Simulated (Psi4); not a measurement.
**BNH6: energy and gradient calculation**

- system: BNH6
- method: r2SCAN/cc-pVDZ, RKS (Psi4 1.11)

The run did not end well. The geometry comes from this level: PBE0-D4/def2-TZVP.

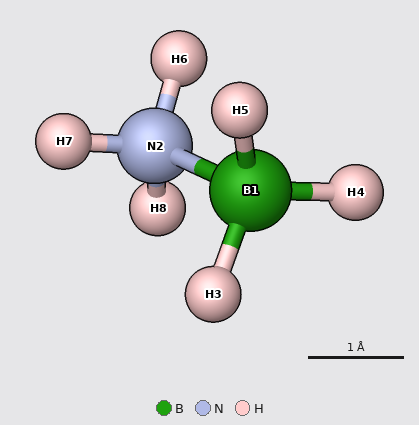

*The structure (ball-and-stick view, seen at a tilt; atoms are numbered from 1 in the order of the input).*

## Input file (job.dat)
```
memory 1600 mb

molecule {
  0 1
  B     -0.191300     0.250800    -0.775400
  N      0.206500    -0.255100     0.731700
  H     -0.078200    -0.728400    -1.481000
  H     -1.332600     0.649700    -0.687200
  H      0.604400     1.126600    -1.038400
  H      0.140800     0.507000     1.398700
  H      1.156600    -0.611300     0.755300
  H     -0.414000    -0.996500     1.040500
  symmetry c1
}

set globals {
  basis cc-pVDZ
  scf_type df
  soscf true
}

e, wfn = gradient("r2scan", return_wfn=True)
```

Launch command:
```bash
psi4 -n 1 job.dat job.out
```

## The program's output
```
Psi4 1.11 release

gradient() will perform analytic gradient computation.

   => Loading Basis Set <=

    Name: CC-PVDZ
    Role: ORBITAL
    Keyword: BASIS

         ---------------------------------------------------------
                                   SCF
                              RKS Reference
                        1 Threads,   1525 MiB Core
         ---------------------------------------------------------

  ==> Geometry <==

    Molecular point group: c1
    Full point group: C1

    Geometry (in Angstrom), charge = 0, multiplicity = 1:

       Center              X                  Y                   Z               Mass
    ------------   -----------------  -----------------  -----------------  -----------------
         B           -0.219090593239     0.278629458998    -0.830045068460    11.009305360000
         N            0.178709406761    -0.227270541002     0.677054931540    14.003074004430
         H           -0.105990593239    -0.700570541002    -1.535645068460     1.007825032230
         H           -1.360390593239     0.677529458998    -0.741845068460     1.007825032230
         H            0.576609406761     1.154429458998    -1.093045068460     1.007825032230
         H            0.113009406761     0.534829458998     1.344054931540     1.007825032230
         H            1.128809406761    -0.583470541002     0.700654931540     1.007825032230
         H           -0.441790593239    -0.968670541002     0.985854931540     1.007825032230

  Running in c1 symmetry.

  Rotational constants: A =      2.46006  B =      0.59897  C =      0.59896 [cm^-1]
  Rotational constants: A =  73750.85617  B =  17956.54550  C =  17956.43346 [MHz]
  Nuclear repulsion =   40.754562783001887

  Charge       = 0
  Multiplicity = 1
  Electrons    = 18
  Nalpha       = 9
  Nbeta        = 9

  ==> Algorithm <==

  SCF Algorithm Type is DF.
  DIIS enabled.
  MOM disabled.
  Fractional occupation disabled.
  Guess Type is SAD.
  Energy threshold   = 1.00e-08
  Density threshold  = 1.00e-08
  Integral threshold = 1.00e-12

  ==> Primary Basis <==

  Basis Set: CC-PVDZ
    Blend: CC-PVDZ
    Number of shells: 30
    Number of basis functions: 58
    Number of Cartesian functions: 60
    Spherical Harmonics?: true
    Max angular momentum: 2

  ==> DFT Potential <==

   => LibXC <=

    Version 7.1.2

   => Composite Functional: R2SCAN <=

    r2SCAN Meta-GGA XC Functional  (0.1021/acs.jpclett.0c02405)

    Deriv               =              1
    GGA                 =           TRUE
    Meta                =           TRUE

    Exchange Hybrid     =          FALSE
    MP2 Hybrid          =          FALSE

   => Exchange Functionals <=

    1.0000   XC_MGGA_X_R2SCAN

   => Correlation Functionals <=

    1.0000   XC_MGGA_C_R2SCAN

   => LibXC Density Thresholds  <==

    XC_MGGA_C_R2SCAN:  1.00E-15
    XC_MGGA_X_R2SCAN:  1.00E-11

   => Molecular Quadrature <=

    Radial Scheme          =       TREUTLER
    Pruning Scheme         =           NONE
    Nuclear Scheme         =       TREUTLER

    Blocking Scheme        =         OCTREE
    BS radius alpha        =              1
    Pruning alpha          =              1
    Radial Points          =             75
    Spherical Points       =            302
    Total Points           =         173309
    Total Blocks           =           1360
    Max Points             =            256
    Max Functions          =             58
    Weights Tolerance      =       1.00E-15

   => Loading Basis Set <=

    Name: (CC-PVDZ AUX)
    Role: JKFIT
    Keyword: DF_BASIS_SCF

  ==> Integral Setup <==

  DFHelper Memory: AOs need 0.008 GiB; user supplied 0.402 GiB.
  SCF_SUBTYPE=INCORE selected. In-core MEM_DF algorithm will be used.
  Using in-core AOs.

  ==> MemDFJK: Density-Fitted J/K Matrices <==

    J tasked:                   Yes
    K tasked:                    No
    wK tasked:                   No
    Memory [MiB]:               411
    Algorithm:                 Core
    Schwarz Cutoff:           1E-12
    Mask sparsity (%):       0.0000
    Fitting Condition:        1E-10

   => Auxiliary Basis Set <=

  Basis Set: (CC-PVDZ AUX)
    Blend: CC-PVDZ-JKFIT
    Number of shells: 102
    Number of basis functions: 278
    Number of Cartesian functions: 312
    Spherical Harmonics?: true
    Max angular momentum: 3

  Cached 100.0% of DFT collocation blocks in 0.715 [GiB].

  Minimum eigenvalue in the overlap matrix is 8.1882786080E-03.
  Reciprocal condition number of the overlap matrix is 1.4840977476E-03.
    Using symmetric orthogonalization.

  ==> Pre-Iterations <==

  SCF Guess: Superposition of Atomic Densities via on-the-fly atomic UHF (no occupation information).

   -------------------------
    Irrep   Nso     Nmo
   -------------------------
     A         58      58
   -------------------------
    Total      58      58
   -------------------------

  ==> Iterations <==

                           Total Energy        Delta E     RMS |[F,P]|

   @DF-RKS iter SAD:   -82.66117429871076   -8.26612e+01   0.00000e+00
   @DF-RKS iter   1:   -82.89236819910414   -2.31194e-01   1.18308e-02 DIIS/ADIIS
   @DF-RKS iter   2:   -82.76036943113250    1.31999e-01   1.50155e-02 DIIS/ADIIS
   @DF-RKS iter   3:   -83.14981827334049   -3.89449e-01   1.58086e-03 DIIS/ADIIS

RuntimeError:
Fatal Error: Vx: RKS does not support rotated V builds for MGGA's

Printing out the relevant lines from the Psithon --> Python processed input file:
    """)
    core.IO.set_default_namespace("")
    core.set_global_option("BASIS", "cc-pVDZ")
    core.set_global_option("SCF_TYPE", "df")
    core.set_global_option("SOSCF", "true")
--> e, wfn = gradient("r2scan", return_wfn=True)

!----------------------------------------------------------------------------------!
!                                                                                  !
! Fatal Error: Vx: RKS does not support rotated V builds for MGGA's                !
!                                                                                  !
!----------------------------------------------------------------------------------!

    Psi4 run time: 0:00:06.06
```

## Outcome

| quantity | value |
| --- | --- |
| outcome | ended with an error |
| hardware | 1 thread of Intel Xeon @ 2.60GHz (Ice Lake), 24 GiB of memory available, shared host |
| wall time | 7.5 s |
| peak memory | 0.96 GiB |

The run ended with an error: “Fatal Error: Vx: RKS does not support rotated V builds for MGGA's”
